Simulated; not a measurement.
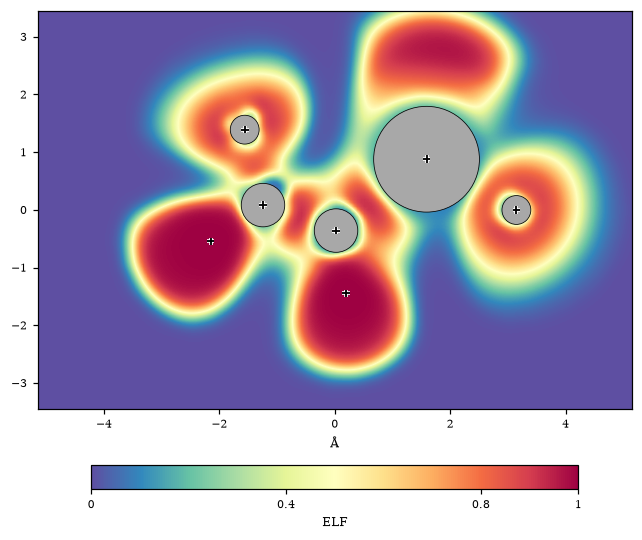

The electron localisation function on a plane through atoms (crosses mark nuclei in the plane; grey discs cover the cores).

Level of theory: isolated molecule in a Gaussian basis; Kohn-Sham density functional theory, functional PBE0.

Candidates:
A. CH₃BCl₂Ga (charge +1)
B. C₂H₈GaSi (doublet)
C. C₂H₂F₂Ga (doublet)

Which candidate gave the map?

Answer. Candidate C: C₂H₂F₂Ga on the molecular plane, which holds C, F, Ga and H. C–C (1.34 Å): the ELF peaks at about 0.90 between the atoms; a multiple bond. C–F (1.35 Å): the ELF peaks at about 0.85 between the atoms, as expected for a shared but strongly polarised pair.

Timing: 3 timed runs behind this (inputs of 7 to 12 atoms) took 13 to 20 s of wall time each, on 2 threads of Intel Xeon Platinum 8488C (Sapphire Rapids). The hosts were shared with other jobs. The program was a development build.
